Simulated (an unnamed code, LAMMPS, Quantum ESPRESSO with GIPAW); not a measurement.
# What 31P and 27Al NMR sees in a model aluminophosphate glass

The model is an aluminophosphate glass of 34 atoms, P6Al4Li2O22, relaxed by DFT.

```
P Al Li O
1.0
     7.50983    0.00000    0.00000
     0.00000    7.50983    0.00000
     0.00000    0.00000    7.50983
P Al Li O
6 4 2 22
Direct
  0.21782 0.97793 0.75904
  0.91037 0.42833 0.37471
  0.60226 0.55316 0.60136
  0.38699 0.49023 0.10129
  0.93849 0.77847 0.21696
  0.81937 0.10217 0.79633
  0.34313 0.90140 0.14348
  0.77931 0.47106 0.97157
  0.62904 0.94296 0.44309
  0.29327 0.29566 0.47889
  0.23105 0.56526 0.75784
  0.62536 0.15978 0.12865
  0.24446 0.79232 0.69527
  0.72753 0.42487 0.48088
  0.56338 0.39627 0.04160
  0.81001 0.91265 0.29469
  0.28874 0.11562 0.62439
  0.86503 0.30030 0.82654
  0.69237 0.59225 0.77543
  0.42884 0.44458 0.61747
  0.05380 0.33578 0.48299
  0.57332 0.72281 0.49683
  0.71873 0.02352 0.94788
  0.30467 0.01711 0.94114
  0.43956 0.68816 0.13288
  0.34236 0.39731 0.27964
  0.23396 0.47181 0.97531
  0.11848 0.86416 0.19956
  0.00737 0.00418 0.77481
  0.96604 0.63116 0.37370
  0.72462 0.07326 0.61388
  0.46628 0.03162 0.29833
  0.87399 0.67724 0.05499
  0.87228 0.35471 0.19230
```

Atoms are numbered through the whole cell, in this order.

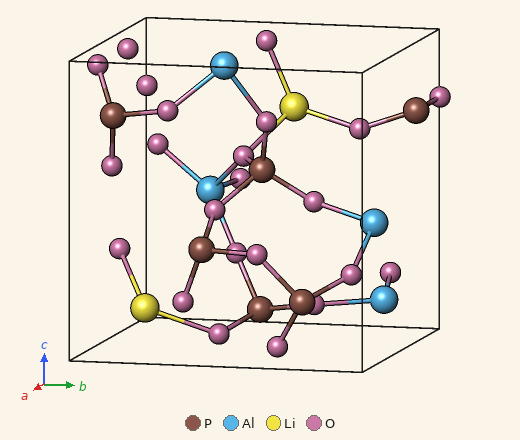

The relaxed model (phosphorus brown, aluminium blue, lithium yellow, oxygen pink). Bonds to atoms that aren't drawn are left out. Some periodic images of atoms are drawn too.

| atom | surroundings | further | mean bond (Å) | bridge angle (°) |
| --- | --- | --- | --- | --- |
| P1 | Q3 | next 2 Al, 1 P | 1.542 | 152 |
| P2 | Q4 | next 2 Al, 2 P | 1.548 | 135 |
| P3 | Q4 | next 3 Al, 1 P | 1.544 | 142 |
| P4 | Q3 | next 3 Al | 1.541 | 152 |
| P5 | Q4 | next 3 Al, 1 P | 1.539 | 145 |
| P6 | Q3 | next 2 Al, 1 P | 1.548 | 149 |
| Al7 | Al[4] | next 1 Al, 3 P | 1.768 | 141 |
| Al8 | Al[5] | next 5 P | 1.852 | 137 |
| Al9 | Al[4] | next 1 Al, 3 P | 1.764 | 144 |
| Al10 | Al[4] | next 4 P | 1.780 | 154 |

Estimate the calculated NMR parameters of the sites listed (PBEsol; shieldings by GIPAW, field gradients by a separate PAW run).

σ_iso is given with the printed shape term taken off. C_Q is for 27Al.

| atom | σ_iso (ppm) | span (ppm) | C_Q (MHz) | η_Q |
| --- | --- | --- | --- | --- |
| P1 | 323.0 | 184.3 | - | - |
| P2 | 310.5 | 178.3 | - | - |
| P3 | 315.4 | 156.8 | - | - |
| P4 | 299.7 | 138.1 | - | - |
| P5 | 320.8 | 152.6 | - | - |
| P6 | 312.6 | 184.3 | - | - |
| Al7 | 502.3 | 60.3 | 7.60 | 0.54 |
| Al8 | 535.2 | 69.9 | -5.44 | 0.35 |
| Al9 | 508.5 | 77.8 | -7.60 | 0.70 |
| Al10 | 530.4 | 62.6 | -18.53 | 0.72 |

The mean 31P shift (read from the shieldings) falls with the number of bridging anions, by 4 ppm per bridge from Q3 to Q4, the order on which Qn assignments rest, though the sites also differ in their next neighbours, which move the shift too. Higher coordination shields Al: the mean shift (read from the shieldings) drops by 22 ppm for each further neighbour, judged on single atoms in some classes. The shares of structural units belong to this one small cell, cooled at 50 K/ps, and are not those of a real glass; strain and the lack of motion tend to raise C_Q of tetrahedral and modifier sites. The cell's shape was held, which leaves principal stresses that differ by up to 6.6 GPa. In tests on four oxide crystals this set-up gave field gradients 4 to 9 % above those of a second PAW code at oxygen, and 6 % below at Al in corundum. The response used a single k-point, (¼, ¼, ¼). In tests on three oxide cells of about 25 atoms that left errors of 1 to 3.5 ppm on Si and Al, under 1 ppm on B, Li and H and 5 to 12 ppm on O (r.m.s., against a shifted 2×2×2 mesh); other nuclei were not tested. Spans missed by up to 10 ppm on Si and Al and by tens of ppm on O, so none are given for anions.

Wall times in the study that this comes from, which may hold more runs than are used here (PBEsol, LiAl2P3O11, 34 atoms), on shared hosts:

| program | run | k-mesh | cutoff | hardware | wall time |
| --- | --- | --- | --- | --- | --- |
| unnamed code | SCF and fields at the nuclei | 2×2×2 | 420 eV | 2 threads of Intel Xeon at 2.30GHz | 16 s |

Each time is that of one step. Some steps read the files of earlier runs, which need not all be listed here.

[Logs are printed without paths, hosts, clocks, repeated set-up lines and the standing remarks that a program may print on its own settings, such as how far it seeks lower states.]

[Hosts, paths, dates, database ids (printed as entryN), source tags and the programs' standing remarks are cut or masked in the printed files.]

[Where a shifted k mesh is named, it is that of the shielding runs; field gradients and relaxations by the unnamed code can have run on the unshifted mesh.]

[This study's Quantum ESPRESSO runs used a patched development version (8.0dev).]
